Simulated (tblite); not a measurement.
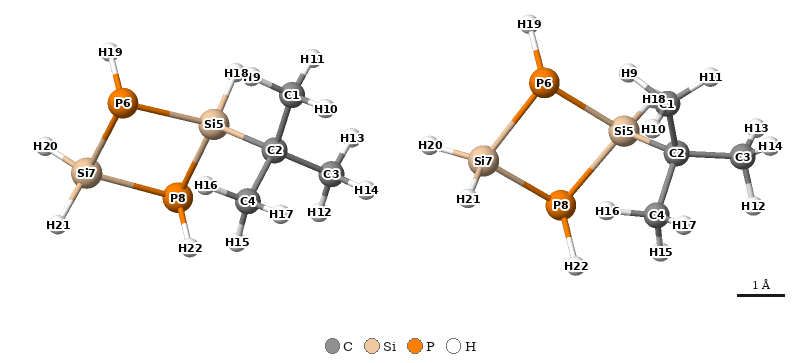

Two geometries of C4H14P2Si2, drawn at one scale. One is the start of a relaxation, the other its converged end. The picture is a ball-and-stick view, seen at a tilt.

Method: tblite, GFN2-xTB geometry optimisation, gas phase. 

### Which of the two is the end point?

The left one is the relaxed one. The largest move after the best rigid fit is that of H10, 1.65 Å. By element the largest moves are H 1.65 Å, P 0.77 Å, C 0.64 Å, Si 0.60 Å. Some distances before and after: P8–H22 1.463 → 1.380 Å, P6–Si7 2.203 → 2.264 Å, Si5–P6 2.210 → 2.271 Å, C2–Si5 1.861 → 1.917 Å. Bond angles that change, for instance: Si7–P6–H19 116.6° → 95.5°, Si5–P6–H19 115.6° → 94.9°, Si5–P8–H22 113.4° → 96.4°. Among other motions, torsion angles change about C1–C2 by about 50°, C2–Si5 by about 45°, C2–C3 by about 35°. Over 136 geometry steps the energy falls by 1.462 eV. The run took 2.3 s on 1 thread of Intel(R) Xeon(R) Platinum 8488C, with other jobs on the host.
